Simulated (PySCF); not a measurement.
Run report: C₂H₂ClF, frequency calculation

System: C₂H₂ClF.
Method: B3LYP/pcSseg-1 displacements along normal modes, gas phase (PySCF 2.14.0).

The input sets isotopic masses.

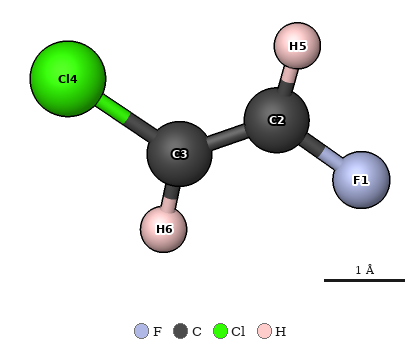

Figure 1. The structure (ball-and-stick view, seen at a tilt; atoms are numbered from 1 in the order of the input). Bond lengths as drawn: C–C 1.32 Å, C–Cl 1.74 Å, C–F 1.35 Å and C–H 1.08 to 1.09 Å.

**Input**
```
{"job": {"xc": "B3LYP", "basis": "pcSseg-1", "grid": 2, "temperatures": [250, 1000], "kind": "vib", "mass_numbers": [19, 12, 12, 35, 2, 2]}, "charge": 0, "multiplicity": 1}
F     -1.767076     0.457221    -0.189044
C     -0.635138    -0.269305    -0.144425
C      0.541186     0.330226    -0.050515
Cl     2.028161    -0.577825     0.011057
H     -0.805834    -1.340411    -0.192009
H      0.651192     1.408056    -0.006508
```

The first line tells a small driver script what to run in PySCF; the rest is the geometry in Å.

Machine: 1 CPU thread, shared host.

Command:
```bash
OMP_NUM_THREADS=1 python <driver script> task.json out
```

**Log**
```
mode    cm-1    km/mol   phi_rrr   E(+)/cm-1  E(-)/cm-1
  1    259.02     6.02      -5.9      46.57      47.08
  2    266.13     1.93      -4.5      47.94      48.08
  3    442.46     1.70      38.9      81.13      78.21
  4    665.26    42.46      -0.2     121.20     121.46
  5    721.53     0.50      -0.8     130.64     131.03
  6    781.00    20.74     126.2     145.26     136.39
  7    951.37     0.55      67.5     174.03     169.30
  8    985.71    71.72      61.6     179.93     175.37
  9   1142.16   147.10     285.3     216.28     195.74
 10   1652.05    26.82    -325.7     286.14     309.51
 11   2360.38    11.83       7.2     426.59     426.07
 12   2402.94     3.93    -803.0     404.94     462.74
```

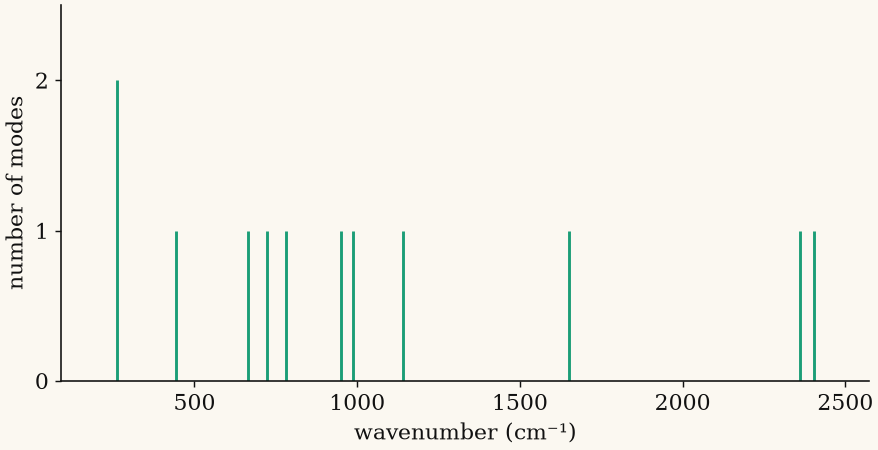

Figure 2. Harmonic vibrational wavenumbers from the force constants; neighbouring modes closer than 10 cm⁻¹ are counted in one stick. 12 modes from 259 to 2403 cm⁻¹, none imaginary.

**Key numbers**

```json
{"quantity": "outcome", "value": "converged"}
{"quantity": "wavenumbers, lowest and highest", "value": "259 and 2403 cm⁻¹"}
{"quantity": "wall time", "value": "56 s"}
{"quantity": "peak memory", "value": "0.46 GiB"}
```

Hardware used: one thread of AMD EPYC 9R45. The machine was shared with other jobs.
